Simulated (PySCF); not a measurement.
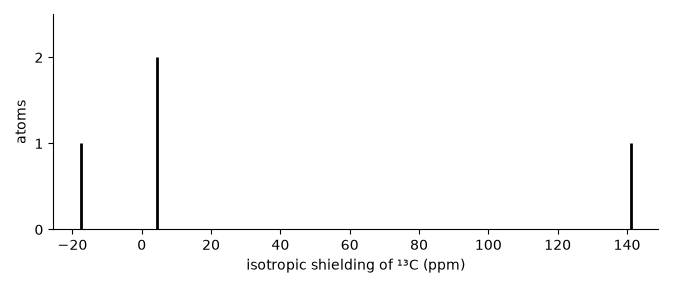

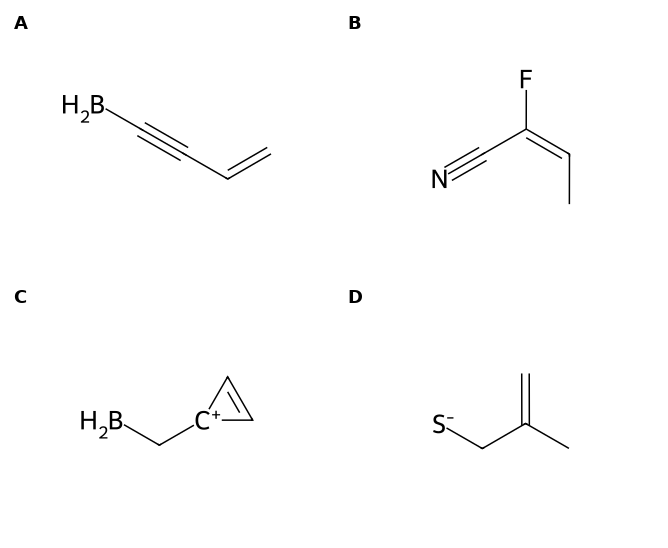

The sticks are computed shieldings of one of the molecules, for one fixed geometry (PBE0-D3(BJ)/def2-SVP) with near-equal lines merged to their mean. Low shielding means a high chemical shift. Method: GIAO B3LYP/pcSseg-2 NMR shielding, non-relativistic, gas phase (PySCF 2.14.0).

> Which molecule gives this pattern?

C, `BC[c+]1cc1`. Its 4 C atoms give lines at −17.6, 4.5 (2 atoms), 141.1 ppm.

Time and hardware: 4 timed runs behind this (B3LYP/pcSseg-2 NMR shielding; inputs of 10 to 12 atoms) took 22 to 27 s of wall time each, on one thread (processor not recorded).
